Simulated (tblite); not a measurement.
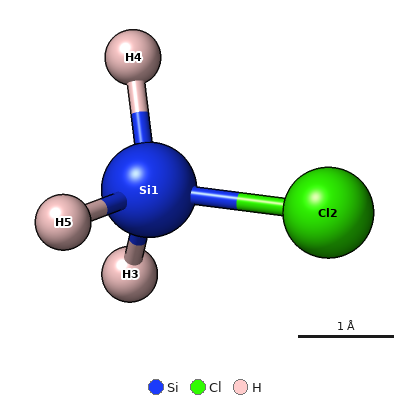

Fig. 1: The structure as given in the input (ball-and-stick view, seen at a tilt; atoms are numbered from 1 in the order of the input). Bond lengths as drawn: Cl–Si 2.01 Å and H–Si 1.46 Å.

## Run report: SiH3Cl, frequency calculation

SiH3Cl (chlorosilane), SMILES [SiH3]Cl, computed with GFN2-xTB harmonic vibrations, gas phase (tblite 0.8.0).

### Input
```
{"job": {"kind": "ir", "xc": "GFN2-xTB", "basis": "xTB"}, "charge": 0, "multiplicity": 1}
Si    -0.125413    -0.005549    -0.011848
Cl     1.881133     0.097987     0.058796
H     -0.495441    -1.007251    -1.005109
H     -0.635920     1.307988    -0.386619
H     -0.607115    -0.387470     1.310410
```

The first line tells a small driver script what to run in tblite; the rest is the geometry in Å.

Hardware: 1 CPU thread, shared host.

Run as:
```bash
OMP_NUM_THREADS=1 python <driver script> task.json out
```

### What the program printed
```
mode    cm-1     km/mol
  1     513.0     41.73
  2     545.9     41.12
  3     546.2     41.33
  4     777.6    659.24
  5     784.6    145.20
  6     785.2    144.51
  7    2295.4    277.22
  8    2296.3    276.99
  9    2318.4     68.62
ZPE 64.973  H(298)-E 77.121  G(298)-E 1.539 kJ/mol  S 253.50 J/(mol K)
```

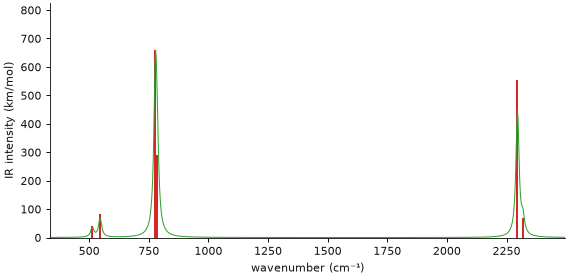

Fig. 2: Harmonic infrared spectrum, unscaled: sticks (degenerate modes added up, dark ones marked on the axis) with a Lorentzian envelope of 16 cm⁻¹ full width, scaled to the tallest stick. 9 modes from 513 to 2318 cm⁻¹, none imaginary. The strongest line is at 778 cm⁻¹ (659 km/mol). All modes, in cm⁻¹ (km/mol): 513 (42), 546 (41), 546 (41), 778 (659), 785 (145), 785 (145), 2295 (277), 2296 (277), 2318 (69).

### Results in brief

| quantity | value |
| --- | --- |
| outcome | converged |
| total energy | −213.7865 eV |
| zero-point energy | 15.5290 kcal/mol |
| peak memory | 0.19 GiB |

The GFN2-xTB harmonic vibrations run behind this (5 atoms in its input) took 0.11 s (wall time) on one thread of Intel Xeon at 2.8 GHz. The machine was shared with other jobs, which can slow a run.
